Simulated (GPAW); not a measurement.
# What passes: B chain with one bond drawn out by 1.4 Å

The transmission of a B chain with one bond drawn out by 1.4 Å, at zero bias (LDA in GPAW). The grey steps count the channels that the perfect lead has open at each energy, the most that could pass. The atoms stand where they were built, without relaxation. Both spins are treated alike.

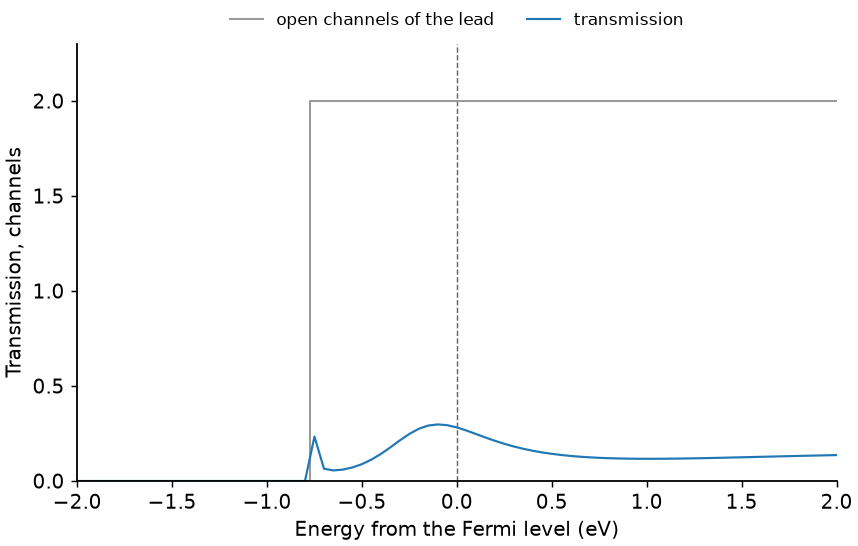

At the Fermi level the lead offers two channels for each spin, of which 0.282 gets through. That makes a conductance of 0.282 G₀ (G₀ = 2e²/h). Within this window the smallest share passes near −0.7 eV: 0.056 of two channels. The leads are straight, evenly spaced chains, which a free chain of such atoms needn't be.

Values given without a source come from calculations.

Cost of the run (GPAW, transmission, LDA, LCAO, B, 12 atoms, k-mesh 1×1×4, basis szp(dzp), transverse mesh 1×1): 22 s of wall time on 1 thread of AMD EPYC 7R43 (Zen 3), shared host.
